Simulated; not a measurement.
**Rb2Ag: geometry relaxation (part 1 of 2)**

Rb2Ag (Fm-3m, 3 atoms in the cell), computed with DFT, PBE, PAW with the program's default frozen-core files, scalar-relativistic, no spin polarisation.

The structure was built on a prototype by a generator; it need not be a known phase. It belongs to a series of runs on one base structure; here: cell and atoms relaxed, PAW files. Figures and captions count atoms from 1; the log counts them from 0 in places.

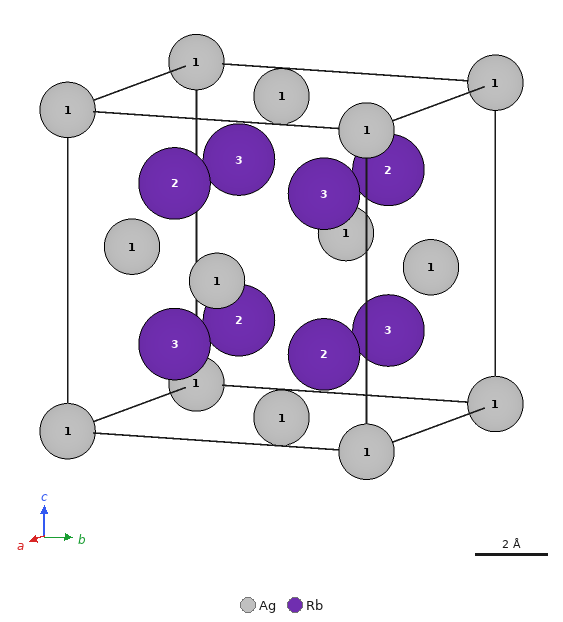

The structure as given in the input (spheres-only view of the cell 4 times as large as that of the calculation, set on its symmetry axes, seen slightly off an axis; atoms are numbered from 1 in the order of the input). An atom can appear more than once, as a periodic image.

### Input file
```yaml
crystal:
  lattice:
    - [0.0, 4.5328134796, 4.5328134796]
    - [4.5328134796, 0.0, 4.5328134796]
    - [4.5328134796, 4.5328134796, 0.0]
  atoms:
    - { symbol: Ag, position: [0.0, 0.0, 0.0] }
    - { symbol: Rb, position: [0.25, 0.25, 0.25] }
    - { symbol: Rb, position: [0.75, 0.75, 0.75] }
kpoints:
  mp_grid: { grid: [7, 7, 7] }
scf:
  occupations: { method: fermi_dirac, width: 0.05 }
hamiltonian:
  xc: pbe
  pseudopotentials: { kind: paw }
output:
  forces: true
  stress: true
relax:
  f_tol: 0.005
  max_steps: 50
  cell: {}
```

Command:
```bash
dft run input.yaml --threads 1 --pin off --max-ram 3072MiB --backend cpu --events-out ev --progress --plain --runs-dir out
```

### Output
```
Engine: dft, aarch64-unknown-linux-gnu
Pseudopotentials: kind: paw
Pseudopotential: Ag, paw, valence charge 19, recommended cutoff 420 eV (normal), Ag.paw
Pseudopotential: Rb, paw, valence charge 9, recommended cutoff 420 eV (normal), Rb.paw
Functional definition: PBE
  parameter kappa = 0.804
  parameter beta = 0.06672455060314922
  exchange = pbe_x(kappa = kappa, mu = beta*pi^2/3)
  correlation = pbe_c(beta = beta)
Crystal: 3 atoms, lattice volume = 186.266 Å³
Basis set: ecut = 420 eV, 3695 PW (Γ), exchange–correlation on 90×90×90 points (8 copies of the dense FFT grid, shifted against one another)
Bands: 23, of which v1, the nominal top of the filled ones, is band 19 counted from 1 (18 counted from 0)
Symmetry: 48 space group operations
Space group: Fm-3m (ITA 225), of the structure as read, at distance tolerance 5.7e-5 Å
k-points: 20 of 343
Non-local potential: Ag, projectors of the file, l = 0: 3, l = 1: 2, l = 2: 2, l = 3: 1
Non-local potential: Rb, projectors of the file, l = 0: 3, l = 1: 2, l = 2: 2
PAW form: soft (Blöchl's): semilocal exchange-correlation on the pseudo side does not see the compensation charge
PAW one-centre angular grid: Ag, 590 points (default); XC on 64 Gauss nodes
PAW one-centre angular grid: Rb, 110 points (default); XC on 64 Gauss nodes
Initial density: superposition of atomic densities (neutral atoms: chi_scale 0, normalization atom), corrected by the library's trained network
Initial wavefunctions: pseudopotential atomic-orbital guess
Functional: x = pbe(κ = 0.804, μ = 0.2195149727645171), c = pbe(β = 0.06672455060314922)
SCF iter   1: F=—  HF=-14124.970533 eV  |F-HF|=—  |Δ(HF+E_count)|=         —  Δρ=1.37e-3  dr2=9.24e-3  ethr=1.77e-3  ⟨swp⟩=6.0  Hψ=2111  notcnv=0
preconditioner: auto → LDOS  [metal: Δε(μ)=0.081 eV  Ē_g=9.555 eV  σ=0.050 eV  W_gap=0.38  n_scr=26 (ndim 8)  ℏωp=13.6 eV  f_vac=0.151  D(μ)=4.12/eV (n_scr^D=26)  β→1.0]
SCF iter   2: F=—  HF=-14124.972606 eV  |F-HF|=—  |Δ(HF+E_count)|=   2.07e-3  Δρ=2.34e-3  dr2=9.62e-3  ethr=2.50e-5  ⟨swp⟩=2.1  Hψ=1063  notcnv=0
SCF iter   3: F=—  HF=-14124.971597 eV  |F-HF|=—  |Δ(HF+E_count)|=   1.01e-3  Δρ=1.31e-3  dr2=3.79e-3  ethr=2.50e-5  ⟨swp⟩=2.0  Hψ=891  notcnv=0
SCF iter   4: F=—  HF=-14124.970914 eV  |F-HF|=—  |Δ(HF+E_count)|=   6.83e-4  Δρ=4.57e-4  dr2=7.03e-4  ethr=1.02e-5  ⟨swp⟩=2.0  Hψ=616  notcnv=0
SCF iter   5: F=—  HF=-14124.970770 eV  |F-HF|=—  |Δ(HF+E_count)|=   1.44e-4  Δρ=1.29e-4  dr2=5.65e-5  ethr=1.90e-6  ⟨swp⟩=2.0  Hψ=635  notcnv=0
SCF iter   6: F=—  HF=-14124.970829 eV  |F-HF|=—  |Δ(HF+E_count)|=   5.86e-5  Δρ=2.29e-5  dr2=1.90e-6  ethr=1.53e-7  ⟨swp⟩=2.0  Hψ=648  notcnv=0
SCF iter   7: F=—  HF=-14124.970830 eV  |F-HF|=—  |Δ(HF+E_count)|=   1.25e-6  Δρ=6.12e-6  dr2=1.61e-7  ethr=5.13e-9  ⟨swp⟩=3.0  Hψ=838  notcnv=0
SCF iter   8: F=-14124.970830 eV  HF=-14124.970830 eV  |F-HF|=8.91e-9  |Δ(HF+E_count)|=   1.24e-7  Δρ=2.01e-6  dr2=1.55e-8  ethr=2.70e-10  ⟨swp⟩=5.0  Hψ=1443  notcnv=0
SCF 1 converged in 8 iterations: F = -14124.970830 eV  dr2 = 1.55e-8
  greatest PAW one-centre occupation: 1.000 electrons in one spin orbital (limit 2), on the Ag atom at site 0 (counted from 0), in its partial waves of l = 0
relax step   1: F+E_penalty+E_count = -14124.97083029 eV  Δ(F+E_penalty+E_count) = +0.000e0 eV  max|allowed force component| = 1.542e-18 eV/Å  Δτ_max = 0.0000 Å  P = -0.453 GPa  Ω = 186.266 Å³  (8 SCF iters, dr2 threshold 1.00e-7 eV, accepted)
Crystal: 3 atoms, lattice volume = 183.280 Å³
Basis set: ecut = 420 eV, 3647 PW (Γ), exchange–correlation on 90×90×90 points (8 copies of the dense FFT grid, shifted against one another)
Initial density: handed on by an earlier stage of this run
Initial wavefunctions: those handed on with the density
iter 1 solved again at ethr=5.28e-6 eV; its pass at ethr=3.10e-3 eV (dr2=1.95e-3 eV) is discarded
SCF iter   1: F=—  HF=-14124.979289 eV  |F-HF|=—  |Δ(HF+E_count)|=         —  Δρ=7.32e-4  dr2=1.96e-3  ethr=5.28e-6  ⟨swp⟩=1.6  Hψ=2466  notcnv=0
preconditioner: auto → LDOS  [metal: Δε(μ)=0.077 eV  Ē_g=9.576 eV  σ=0.050 eV  W_gap=0.37  n_scr=26 (ndim 8)  ℏωp=13.7 eV  f_vac=0.141  D(μ)=4.13/eV (n_scr^D=26)  β→1.0]
SCF iter   2: F=—  HF=-14124.980040 eV  |F-HF|=—  |Δ(HF+E_count)|=   7.51e-4  Δρ=1.67e-3  dr2=5.04e-3  ethr=5.28e-6  ⟨swp⟩=2.0  Hψ=835  notcnv=0  recentre
SCF iter   3: F=—  HF=-14124.978766 eV  |F-HF|=—  |Δ(HF+E_count)|=   1.27e-3  Δρ=1.29e-4  dr2=8.30e-5  ethr=5.28e-6  ⟨swp⟩=2.0  Hψ=830  notcnv=0
SCF iter   4: F=—  HF=-14124.978817 eV  |F-HF|=—  |Δ(HF+E_count)|=   5.09e-5  Δρ=3.18e-5  dr2=4.79e-6  ethr=2.24e-7  ⟨swp⟩=2.0  Hψ=739  notcnv=0
SCF iter   5: F=—  HF=-14124.978820 eV  |F-HF|=—  |Δ(HF+E_count)|=   2.25e-6  Δρ=9.60e-6  dr2=4.05e-7  ethr=1.30e-8  ⟨swp⟩=3.0  Hψ=722  notcnv=0
SCF iter   6: F=-14124.978820 eV  HF=-14124.978820 eV  |F-HF|=8.12e-9  |Δ(HF+E_count)|=   1.65e-7  Δρ=3.77e-6  dr2=5.27e-8  ethr=8.11e-10  ⟨swp⟩=4.5  Hψ=1279  notcnv=0
SCF 2 converged in 6 iterations: F = -14124.978820 eV  dr2 = 5.27e-8
relax step   2: F+E_penalty+E_count = -14124.97881970 eV  Δ(F+E_penalty+E_count) = -7.989e-3 eV  max|allowed force component| = 1.773e-17 eV/Å  Δτ_max = 0.0000 Å  P = -0.389 GPa  Ω = 183.280 Å³  energy of the carried Pulay correction = +1.265e-4 eV  (6 SCF iters, dr2 threshold 3.00e-7 eV, accepted)
Crystal: 3 atoms, lattice volume = 167.042 Å³
Basis set: ecut = 420 eV, 3287 PW (Γ), exchange–correlation on 90×90×90 points (8 copies of the dense FFT grid, shifted against one another)
iter 1 solved again at ethr=1.58e-4 eV; its pass at ethr=3.10e-3 eV (dr2=5.84e-2 eV) is discarded
SCF iter   1: F=—  HF=-14125.014147 eV  |F-HF|=—  |Δ(HF+E_count)|=         —  Δρ=4.42e-3  dr2=6.22e-2  ethr=1.58e-4  ⟨swp⟩=1.0  Hψ=2560  notcnv=0
preconditioner: auto → LDOS  [metal: Δε(μ)=0.071 eV  Ē_g=9.568 eV  σ=0.050 eV  W_gap=0.34  n_scr=26 (ndim 8)  ℏωp=14.4 eV  f_vac=0.117  D(μ)=4.07/eV (n_scr^D=26)  β→1.0]
SCF iter   2: F=—  HF=-14125.037778 eV  |F-HF|=—  |Δ(HF+E_count)|=   2.36e-2  Δρ=9.82e-3  dr2=1.57e-1  ethr=1.58e-4  ⟨swp⟩=3.0  Hψ=998  notcnv=0  recentre
SCF iter   3: F=—  HF=-14124.997355 eV  |F-HF|=—  |Δ(HF+E_count)|=   4.04e-2  Δρ=6.83e-4  dr2=2.12e-3  ethr=1.58e-4  ⟨swp⟩=3.0  Hψ=1108  notcnv=0
SCF iter   4: F=—  HF=-14124.996856 eV  |F-HF|=—  |Δ(HF+E_count)|=   4.99e-4  Δρ=1.90e-4  dr2=1.53e-4  ethr=5.74e-6  ⟨swp⟩=2.0  Hψ=589  notcnv=0
SCF iter   5: F=—  HF=-14124.996978 eV  |F-HF|=—  |Δ(HF+E_count)|=   1.22e-4  Δρ=6.79e-5  dr2=1.79e-5  ethr=4.13e-7  ⟨swp⟩=3.0  Hψ=722  notcnv=0
SCF iter   6: F=—  HF=-14124.996983 eV  |F-HF|=—  |Δ(HF+E_count)|=   5.09e-6  Δρ=2.65e-5  dr2=2.33e-6  ethr=4.84e-8  ⟨swp⟩=2.9  Hψ=745  notcnv=0
SCF iter   7: F=-14124.996984 eV  HF=-14124.996984 eV  |F-HF|=1.02e-7  |Δ(HF+E_count)|=   8.03e-7  Δρ=6.80e-6  dr2=2.67e-7  ethr=8.11e-10  ⟨swp⟩=4.0  Hψ=1849  notcnv=0
SCF 3 converged in 7 iterations: F = -14124.996984 eV  dr2 = 2.67e-7
relax step   3: F+E_penalty+E_count = -14124.99698416 eV  Δ(F+E_penalty+E_count) = -1.816e-2 eV  max|allowed force component| = 6.399e-17 eV/Å  Δτ_max = 0.0000 Å  P = +0.085 GPa  Ω = 167.042 Å³  energy of the carried Pulay correction = +8.757e-4 eV  (7 SCF iters, dr2 threshold 3.00e-7 eV, accepted)
Crystal: 3 atoms, lattice volume = 169.731 Å³
iter 1 solved again at ethr=4.88e-6 eV; its pass at ethr=3.10e-3 eV (dr2=1.81e-3 eV) is discarded
SCF iter   1: F=—  HF=-14124.997934 eV  |F-HF|=—  |Δ(HF+E_count)|=         —  Δρ=7.61e-4  dr2=1.89e-3  ethr=4.88e-6  ⟨swp⟩=1.7  Hψ=2470  notcnv=0
preconditioner: auto → LDOS  [metal: Δε(μ)=0.060 eV  Ē_g=9.674 eV  σ=0.050 eV  W_gap=0.29  n_scr=26 (ndim 8)  ℏωp=14.3 eV  f_vac=0.127  D(μ)=4.20/eV (n_scr^D=26)  β→1.0]
SCF iter   2: F=—  HF=-14124.998679 eV  |F-HF|=—  |Δ(HF+E_count)|=   7.45e-4  Δρ=1.73e-3  dr2=4.99e-3  ethr=4.88e-6  ⟨swp⟩=2.0  Hψ=836  notcnv=0  recentre
SCF iter   3: F=—  HF=-14124.997419 eV  |F-HF|=—  |Δ(HF+E_count)|=   1.26e-3  Δρ=1.36e-4  dr2=8.27e-5  ethr=4.88e-6  ⟨swp⟩=2.0  Hψ=830  notcnv=0
SCF iter   4: F=—  HF=-14124.997401 eV  |F-HF|=—  |Δ(HF+E_count)|=   1.77e-5  Δρ=3.30e-5  dr2=4.28e-6  ethr=2.24e-7  ⟨swp⟩=2.0  Hψ=736  notcnv=0
SCF iter   5: F=—  HF=-14124.997463 eV  |F-HF|=—  |Δ(HF+E_count)|=   6.22e-5  Δρ=9.59e-6  dr2=3.10e-7  ethr=1.16e-8  ⟨swp⟩=3.0  Hψ=721  notcnv=0
SCF iter   6: F=—  HF=-14124.997463 eV  |F-HF|=—  |Δ(HF+E_count)|=   1.48e-7  Δρ=3.36e-6  dr2=4.08e-8  ethr=8.39e-10  ⟨swp⟩=2.5  Hψ=655  notcnv=0
SCF iter   7: F=-14124.997463 eV  HF=-14124.997463 eV  |F-HF|=1.61e-9  |Δ(HF+E_count)|=   1.16e-8  Δρ=1.07e-6  dr2=6.03e-9  ethr=4.86e-11  ⟨swp⟩=5.0  Hψ=1607  notcnv=0
SCF 4 converged in 7 iterations: F = -14124.997463 eV  dr2 = 6.03e-9
relax step   4: F+E_penalty+E_count = -14124.99746320 eV  Δ(F+E_penalty+E_count) = -4.790e-4 eV  max|allowed force component| = 7.401e-17 eV/Å  Δτ_max = 0.0000 Å  P = -0.011 GPa  Ω = 169.731 Å³  energy of the carried Pulay correction = +7.439e-4 eV  (7 SCF iters, dr2 threshold 1.80e-8 eV, accepted)
Initial wavefunctions: pseudopotential atomic-orbital guess (no wavefunctions were taken with the density)
iter 1 solved again at ethr=1.41e-8 eV; its pass at ethr=3.10e-3 eV (dr2=5.22e-6 eV) is discarded
SCF iter   1: F=—  HF=-14124.996554 eV  |F-HF|=—  |Δ(HF+E_count)|=         —  Δρ=9.21e-5  dr2=2.35e-6  ethr=1.41e-8  ⟨swp⟩=4.8  Hψ=3902  notcnv=0
preconditioner: auto → LDOS  [metal: Δε(μ)=0.062 eV  Ē_g=9.656 eV  σ=0.050 eV  W_gap=0.30  n_scr=26 (ndim 8)  ℏωp=14.3 eV  f_vac=0.127  D(μ)=4.18/eV (n_scr^D=26)  β→1.0]
SCF iter   2: F=—  HF=-14124.996628 eV  |F-HF|=—  |Δ(HF+E_count)|=   7.35e-5  Δρ=5.49e-5  dr2=3.93e-6  ethr=6.34e-9  ⟨swp⟩=2.0  Hψ=832  notcnv=0
SCF iter   3: F=—  HF=-14124.996627 eV  |F-HF|=—  |Δ(HF+E_count)|=   6.22e-7  Δρ=3.42e-5  dr2=2.13e-6  ethr=6.34e-9  ⟨swp⟩=2.0  Hψ=830  notcnv=0
SCF iter   4: F=—  HF=-14124.996627 eV  |F-HF|=—  |Δ(HF+E_count)|=   4.68e-7  Δρ=1.36e-5  dr2=3.25e-7  ethr=5.76e-9  ⟨swp⟩=2.0  Hψ=560  notcnv=0
SCF iter   5: F=—  HF=-14124.996627 eV  |F-HF|=—  |Δ(HF+E_count)|=   8.18e-8  Δρ=2.71e-6  dr2=1.39e-8  ethr=8.77e-10  ⟨swp⟩=2.0  Hψ=573  notcnv=0
SCF iter   6: F=—  HF=-14124.996627 eV  |F-HF|=—  |Δ(HF+E_count)|=   3.12e-9  Δρ=3.64e-7  dr2=4.09e-10  ethr=3.77e-11  ⟨swp⟩=2.0  Hψ=613  notcnv=0
SCF iter   7: F=-14124.996627 eV  HF=-14124.996627 eV  |F-HF|=5.46e-12  |Δ(HF+E_count)|=  2.18e-11  Δρ=3.31e-8  dr2=4.38e-12  ethr=1.00e-12  ⟨swp⟩=5.0  Hψ=2456  notcnv=0
SCF 5 converged in 7 iterations: F = -14124.996627 eV  dr2 = 4.38e-12
relax step   5: F+E_penalty+E_count = -14124.99662657 eV  Δ(F+E_penalty+E_count) = +8.366e-4 eV  max|allowed force component| = 7.401e-17 eV/Å  Δτ_max = 0.0000 Å  P = -0.010 GPa  Ω = 169.731 Å³  stress off target by 9.93e-3 GPa  SCF on the basis re-selected at this cell (its energy is not comparable with the rows above)  (7 SCF iters)
```

Cost: the run behind this (3 atoms in its input) took 22 s of wall time on one thread of Arm Neoverse V1, with a peak memory of 0.44 GiB. The host was shared, and the program was a development build.
